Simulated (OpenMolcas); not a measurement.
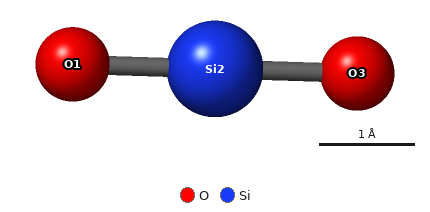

Figure 1. The structure as given in the input (ball-and-stick view, seen at a tilt; atoms are numbered from 1 in the order of the input). Bond lengths as drawn: O–Si 1.51 Å.

**Excited-state calculation of SiO₂ (part 1 of 3)**

- system: SiO₂, SMILES O=[Si]=O
- method: MC-PDFT (ftLSDA)/ANO-RCC-VDZP, DKH2 (OpenMolcas 26.06)

The geometry comes from this level: PBE0-D4/def2-TZVP.

Input:
```
>>> EXPORT MOLCAS_PRINT=2

&GATEWAY
 Coord
 geom.xyz
 Basis
 ANO-RCC-VDZP
 Group
 NoSym

&SEWARD

&RASSCF
 FileOrb
 $CurrDir/step2.RasOrb
 Spin
 1
 Nactel
 4 0 0
 Inactive
 13
 Ras2
 4
 CIRoot
 3 3 1
 OrbListing
 Few
 XMSI

&MCPDFT
 KSDFT
 FT:LSDA
 MSPDFT
```

File geom.xyz:
```
3

O      0.697730     1.229600     0.518760
Si    -0.000010     0.000000     0.000000
O     -0.697730    -1.229610    -0.518760
```

Launch command:
```bash
export MOLCAS_MEM=1860
pymolcas step3.inp > step3.log
```

Output:
```
--- Start Module: gateway ---

                                              &GATEWAY

                       available to each process: 1.9 GB of memory, 1 thread

++    Symmetry information:
      ---------------------

                    Character Table for C1

                             E
                    a        1  x, y, xy, Rz, z, xz, Ry, yz, Rx, I
--

++    Basis set information:
      ----------------------

      Basis set label: O.ANO-RCC...3S2P1D.

      Electronic valence basis set:
      ------------------
      Associated Effective Charge   8.000000 au
      Associated Actual Charge      8.000000 au
      Nuclear Model: Point charge

      Shell  nPrim  nBasis  Cartesian Spherical Contaminant
         s      14       3        X
         p       9       2        X
         d       4       1                 X

      Basis set label: SI.ANO-RCC...4S3P1D.

      Electronic valence basis set:
      ------------------
      Associated Effective Charge  14.000000 au
      Associated Actual Charge     14.000000 au
      Nuclear Model: Point charge

      Shell  nPrim  nBasis  Cartesian Spherical Contaminant
         s      17       4        X
         p      12       3        X
         d       5       1                 X

      Basis set label: O.ANO-RCC...3S2P1D.

      Electronic valence basis set:
      ------------------
      Associated Effective Charge   8.000000 au
      Associated Actual Charge      8.000000 au
      Nuclear Model: Point charge

      Shell  nPrim  nBasis  Cartesian Spherical Contaminant
         s      14       3        X
         p       9       2        X
         d       4       1                 X
--

++    Molecular structure info:
      -------------------------

                    ************************************************
                    **** Cartesian Coordinates / bohr, angstrom ****
                    ************************************************

     Center  Label                x              y              z                     x              y              z
        1      O1               1.318519       2.323607       0.980314              0.697730       1.229600       0.518760
        2      SI2             -0.000019       0.000000       0.000000             -0.000010       0.000000       0.000000
        3      O3              -1.318519      -2.323626      -0.980314             -0.697730      -1.229610      -0.518760

                    ***************************************
                    *    InterNuclear Distances / bohr    *
                    ***************************************

               1 O1            2 SI2           3 O3
    1 O1       0.000000
    2 SI2      2.845823        0.000000
    3 O3       5.691644        2.845821        0.000000

                    *******************************************
                    *    InterNuclear Distances / angstrom    *
                    *******************************************

               1 O1            2 SI2           3 O3
    1 O1       0.000000
    2 SI2      1.505945        0.000000
    3 O3       3.011888        1.505944        0.000000

                    **************************************
                    *    Valence Bond Angles / degree    *
                    **************************************
                          Atom centers                 Phi
                      1 O1       2 SI2      3 O3       180.00
--

            Nuclear Potential Energy             89.95643893 au

--- Stop Module: gateway /rc=_RC_ALL_IS_WELL_ ---

--- Start Module: seward ---

                                              &SEWARD

                       available to each process: 1.9 GB of memory, 1 thread

               SEWARD will generate:
                  Multipole Moment integrals up to order  2
                  Kinetic Energy integrals
                  Nuclear Attraction integrals (point charge)
                  One-Electron Hamiltonian integrals
                  Velocity integrals
                  Relativistic Douglas-Kroll-Hess integrals:
                    - Parametrization         : EXP
                    - DKH order of Hamiltonian: 2
                    - DKH order of Properties : 0
                         - multipole moment operators
                         - electric potential operators
                         - contact operators
                  Orbital angular momentum around ( -0.0000  -0.0000   0.0000 )
                  Velocity quadrupole around ( -0.0000  -0.0000   0.0000 )
                  Atomic mean-field integrals
                  Two-Electron Repulsion integrals

                   Integrals are discarded if absolute value <: 1.00E-14
                   Integral cutoff threshold is set to       <: 1.00E-16

            Nuclear Potential Energy             89.95643893 au

      Basis set specifications :
      Symmetry species         a
      Basis functions           46

--- Stop Module: seward /rc=_RC_ALL_IS_WELL_ ---
--- Module seward spent 1 second ---

--- Start Module: rasscf ---

                                              &RASSCF

                       available to each process: 1.9 GB of memory, 1 thread

      Header of the ONEINT file:
      --------------------------

      OrdInt status: non-squared

      Cartesian coordinates in angstrom:
      -----------------------------------------------------
      No.  Label        X            Y            Z
      -----------------------------------------------------
       1   O1         0.69773000   1.22960000   0.51876000
       2   SI2       -0.00001000   0.00000000   0.00000000
       3   O3        -0.69773000  -1.22961000  -0.51876000
      -----------------------------------------------------
      Nuclear repulsion energy =   89.95643893

++    Wave function specifications:
      -----------------------------

      Number of closed shell electrons          26
      Number of electrons in active shells       4
      Max number of holes in RAS1 space          0
      Max nr of electrons in RAS3 space          0
      Number of inactive orbitals               13
      Number of active orbitals                  4
      Number of secondary orbitals              29
      Spin quantum number                      0.0
      State symmetry                             1
--

++    Orbital specifications:
      -----------------------

      Symmetry species                           1
                                                 a
      Frozen orbitals                            0
      Inactive orbitals                         13
      Active orbitals                            4
      RAS1 orbitals                              0
      RAS2 orbitals                              4
      RAS3 orbitals                              0
      Secondary orbitals                        29
      Deleted orbitals                           0
      Number of basis functions                 46
--

++    CI expansion specifications:
      ----------------------------

      Number of CSFs                            20
      Number of spin combinations               21
      Number of determinants                    36
      Number of root(s) required                 3
      Root chosen for geometry opt.              3
      CI roots used                              1     2     3
      weights                                0.333 0.333 0.333
      highest root included in the CI            3
      max. size of the explicit Hamiltonian     20
--

++    Optimization specifications:
      ----------------------------

      RASSCF algorithm: Conventional
      Maximum number of macro iterations       200
      Maximum number of SX iterations          100
      Threshold for RASSCF energy            1.000E-08
      Threshold for max MO rotation          1.000E-01
      Threshold for max BLB element          1.000E-04
      Level shift parameter                  5.000E-01
      Make Quasi-Newton update
--

      The MO-coefficients are taken from the file:
      step2.RasOrb
      Title: RASSCF average (pseudo-natural) orbitals

      Total molecular charge    0.00

      ************************************************************************************************************************
      *                                            Wave function control section                                             *
      ************************************************************************************************************************

                                         RASSCF iterations: Energy and convergence statistics
                                         ----------------------------------------------------

          iter iter root      energy       change     param      element    value   shift minimum  type update hh:mm:ss
 Nr of preliminary CI iterations:   1
        1   1    4    0  -439.31753404    0.00E+00  -2.92E-05   12  17 1 -7.08E-06   0.38   0.00    SX    NO    0:00:00
        2   1    4    0  -439.31753404   -6.14E-10  -1.57E-05   16  26 1 -2.99E-06   0.38   0.00    SX    NO    0:00:00
        3   1    3    0  -439.31753404   -1.86E-10  -8.99E-06   12  26 1 -2.53E-06   0.38   0.00    SX    NO    0:00:00
        4   1    3    0  -439.31753404   -8.01E-11  -5.40E-06   16  26 1 -1.95E-06   0.38   0.00    SX    NO    0:00:00
      Convergence after  4 iterations
        5   1    3    0  -439.31753404   -4.24E-11  -5.40E-06   16  26 1 -1.59E-06   0.38   0.00    SX    NO    0:00:00

 =======================================================================

           Do_Rotate.txt is found in scratch directory.
           Following properties are for XMS intermediate states.

 =======================================================================

      ************************************************************************************************************************
                                                      Wave function printout:
                       occupation of active orbitals, and spin coupling of open shells (u,d: Spin up or down)
      ************************************************************************************************************************

      Note: transformation to natural orbitals
      has been made, which may change the order of the CSFs.

      printout of CI-coefficients larger than  0.05 for root  1
      energy=    -439.415645
      conf/sym  1111     Coeff  Weight
             1  2200  -0.96918 0.93931
             5  u20d   0.21315 0.04543
            14  0202   0.12167 0.01480

      printout of CI-coefficients larger than  0.05 for root  2
      energy=    -439.270903
      conf/sym  1111     Coeff  Weight
             2  2ud0   0.99153 0.98312
            10  udud   0.08781 0.00771
            19  0ud2  -0.08319 0.00692

      printout of CI-coefficients larger than  0.05 for root  3
      energy=    -439.266054
      conf/sym  1111     Coeff  Weight
             4  u2d0   0.98888 0.97788
            13  02ud   0.14789 0.02187

      Natural orbitals and occupation numbers for root  1
      sym 1:   1.959260   1.999436   0.000652   0.040653

      Natural orbitals and occupation numbers for root  2
      sym 1:   1.982282   1.000003   0.999997   0.017718

      Natural orbitals and occupation numbers for root  3
      sym 1:   1.000200   1.999502   1.000000   0.000298

      ************************************************************************************************************************
      *                                                    Final results                                                     *
      ************************************************************************************************************************

++    Final optimization conditions:
      ------------------------------

      Average CI energy                            -439.31753404
      RASSCF energy for state  3                   -439.26605369
      Super-CI energy                                -0.00000000
      RASSCF energy change                           -0.00000000
      Max change in MO coefficients               5.993E-06
      Max non-diagonal density matrix element    -5.404E-06
      Maximum BLB matrix element                 -1.590E-06
      (orbital pair  16,  26 in symmetry   1)
      Norm of electronic gradient            8.088E-02
--

      Final state energy(ies):
      ------------------------

::    RASSCF root number  1 Total energy:   -439.41564526
::    RASSCF root number  2 Total energy:   -439.27090319
::    RASSCF root number  3 Total energy:   -439.26605369

++    Molecular orbitals:
      -------------------

      Pseudonatural active orbitals and approximate occupation numbers

      Molecular orbitals for symmetry species 1: a

      Orbital                 1         2         3         4         5         6         7         8         9        10
      Energy           -69.0560  -20.6756  -20.5714   -6.2647   -4.3444   -4.3414   -4.3411   -1.4017   -1.2950   -0.7210
      Occ. No.           2.0000    2.0000    2.0000    2.0000    2.0000    2.0000    2.0000    2.0000    2.0000    2.0000
```

Run time: the OpenMolcas run behind this (3 atoms in its input) needed 3.3 s (wall time) on one thread of Intel Xeon 6975P-C (Granite Rapids). The host was shared, so the time is rough.
